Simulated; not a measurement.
**C3H4F2: density, localisation and related maps**

Input file:

```
crystal:
  periodic: [false, false, false]
  atoms:
    - { symbol: C, position_ang: [1.11769, 0.15289, -0.01515] }
    - { symbol: C, position_ang: [-0.21262, -0.53256, 0.0695] }
    - { symbol: F, position_ang: [-0.25676, -1.87964, 0.24755] }
    - { symbol: C, position_ang: [-1.35597, 0.15392, -0.02653] }
    - { symbol: F, position_ang: [-1.35254, 1.50214, -0.20491] }
    - { symbol: H, position_ang: [1.21225, 0.9, 0.80107] }
    - { symbol: H, position_ang: [1.22042, 0.66212, -0.99671] }
    - { symbol: H, position_ang: [1.93379, -0.59263, 0.08721] }
    - { symbol: H, position_ang: [-2.30626, -0.36624, 0.03798] }
basis:
  gaussian:
    orbitals: cc-pVDZ
hamiltonian:
  xc: lda
output:
  orbitals: {}
  forces: true
```

Not at a stationary point (largest force 1.1 eV/Å).

The calculation used SCF LDA, Gaussian basis.

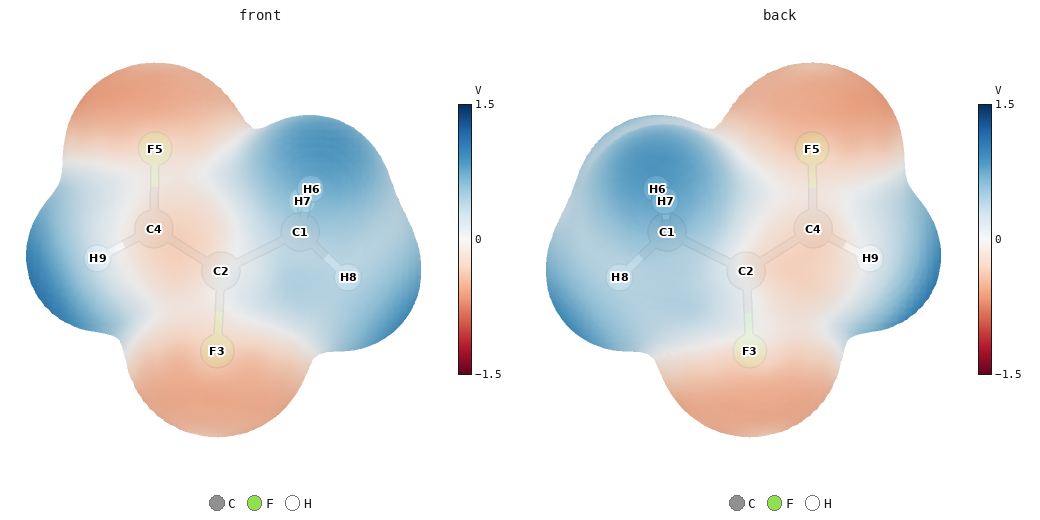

Figure 1. The electrostatic potential painted on the density surface at 0.002 e/bohr³, seen from the front and from behind; red is negative and blue positive.

### Where is the surface potential most negative and most positive?

The most negative region (about −0.6 V) lies over F3 and F5, the most positive (about +1.0 V) over H9.

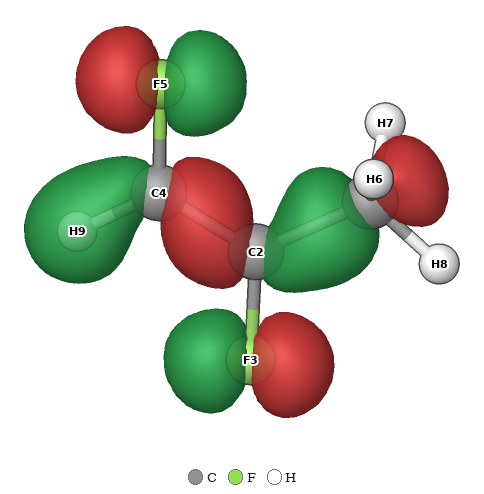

Figure 2. The HOMO−1 at ±0.15 Å⁻³ᐟ² (green and red are the two phases), seen at a tilt.

### What is the character of this orbital?

It lies mainly on F5 (about 25 %), F3 (about 25 %), C4 (about 15 %), C2 (about 15 %), C1 (about 10 %) and H9 (about 10 %). Its energy is −8.34 eV.

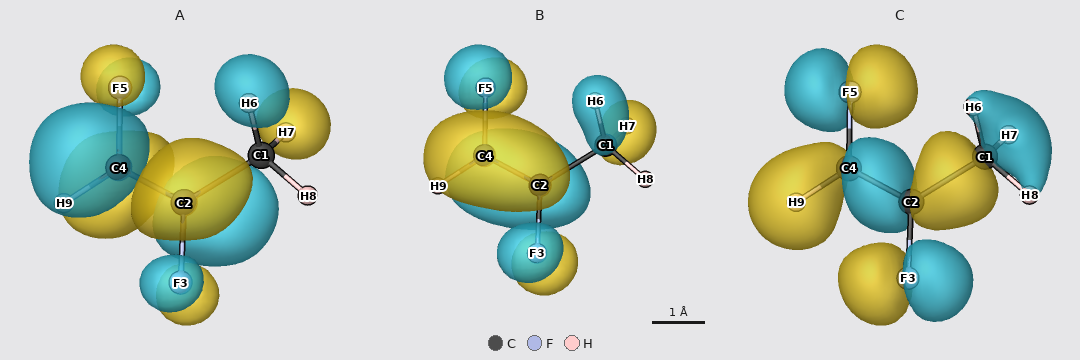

Figure 3. Three frontier orbitals at ±0.1 Å⁻³ᐟ² (yellow and cyan are the two phases), in no order.

### Order the three orbitals by energy and name them.

C is the HOMO−1 (−8.34 eV). It lies mainly on F5 (about 25 %), F3 (about 25 %), C4 (about 15 %), C2 (about 15 %), C1 (about 10 %) and H9 (about 10 %). B is the HOMO (−5.66 eV). By Hirshfeld shares it lies mainly on C4 (about 35 %), C2 (about 30 %), F5 (about 15 %) and F3 (about 15 %); π-bonding across C4–C2. A is the LUMO (−0.51 eV). By Hirshfeld shares it lies mainly on C2 (about 35 %), C4 (about 35 %), F5 (about 5 %), C1 (about 5 %) and F3 (about 5 %); π-antibonding (π*) across C2–C4.

### What is the HOMO–LUMO gap?

5.15 eV between the orbital energies.

Timing: the run behind this (9 atoms in its input) took 1.3 s on one thread of Arm Neoverse V2. The host was shared with other jobs. The program was a development build.
